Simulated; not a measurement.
**Single-point calculation of Mo**

System: Mo (I4₁/amd, 2 atoms in the cell).
Method: DFT, PBE, all-electron datasets made for the crystal.

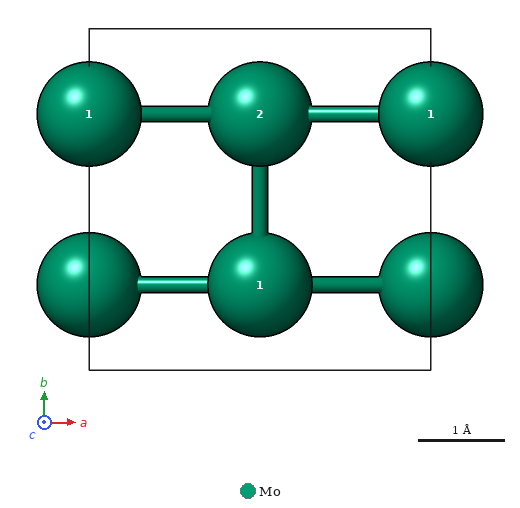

The input geometry (ball-and-stick view of the cell 2 times as large as that of the calculation, set on its symmetry axes, along the c axis; atoms are numbered from 1 in the order of the input).

## The input
```yaml
crystal:
  lattice:
    - [-2.0038745637, 2.0038745637, 1.051287671]
    - [2.0038745637, -2.0038745637, 1.051287671]
    - [2.0038745637, 2.0038745637, -1.051287671]
  atoms:
    - { symbol: Mo, position: [-0.375, -0.125, -0.25] }
    - { symbol: Mo, position: [0.375, 0.125, 0.25] }
kpoints:
  mp_grid: { grid: [18, 18, 18] }
scf:
  occupations: { method: fermi_dirac, width: 0.05 }
hamiltonian:
  xc: pbe
  pseudopotentials: { kind: all_electron, datasets: crystal }
output:
  forces: true
  stress: true
  eigenvalues: true
accuracy: high
```

Machine: 1 thread of Intel Xeon (Sapphire Rapids), 64 GiB of memory available, shared host.

Launched with:
```bash
dft run input.yaml --threads 1 --pin off --max-ram 2048MiB --backend cpu --events-out ev --progress --plain --runs-dir out
```

## What the program printed
```
Error: hamiltonian.pseudopotentials.datasets: crystal, beside a feature not held to (accuracy, as the run sets its own cutoffs) — the datasets of this kind: all_electron run are made for its crystal, and no such run has been held to what stands beside, or a reason given rules it out; change each as told or leave it out, or set another kind (and leave the keys of all_electron out)
```

## What the run reported

```csv
quantity,value
outcome,refused by the program
space group (tolerance 0.01 Å),I4₁/amd (141)
```

Settings chosen away from the usual ones: accuracy = "high". The program refused the input: “hamiltonian.pseudopotentials.datasets: crystal, beside a feature not held to (accuracy, as the run sets its own cutoffs) — the datasets of this kind: all_electron run are made for its crystal, and no such run has been held to what stands beside, or a reason given rules it out …”

The run behind this (2 atoms in its input) lasted 0.03 s of wall time on one thread of Intel Xeon Platinum 8488C (Sapphire Rapids). The machine was shared, and the program was a development build.
